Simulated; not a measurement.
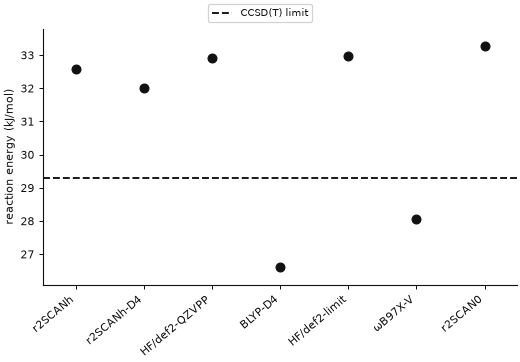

Electronic reaction energy of CH₇BNP (CB(N)P) + BH₂OCl (OBCl) → CH₆B₂ClNO (CB(N)B(O)Cl) + PH₃ (P) (SMILES in brackets) at several levels (functionals in def2-TZVPP unless a basis is named), isolated molecules at PBE0-D4 triple-zeta geometries, minima by their frequencies, no zero-point or thermal terms. The line is frozen-core CCSD(T) at the basis limit (MP2 extrapolated from triple and quadruple zeta, plus CCSD(T) less MP2 in a smaller set). No dispersion term is added to r2SCANh and r2SCAN0.

What range do the values span, the line included?

From 26.6 kJ/mol (BLYP-D4) to 33.3 kJ/mol (r2SCAN0).

Give the values.

```csv
level,kJ/mol,less CCSD(T) limit
r2SCANh,32.6,3.3
r2SCANh-D4,32.0,2.7
HF/def2-QZVPP,32.9,3.6
BLYP-D4,26.6,−2.7
HF/def2-limit,33.0,3.7
ωB97X-V,28.1,−1.2
r2SCAN0,33.3,4.0
CCSD(T) limit,29.3,0.0
```

Known limits of this run: one conformer of each flexible molecule.
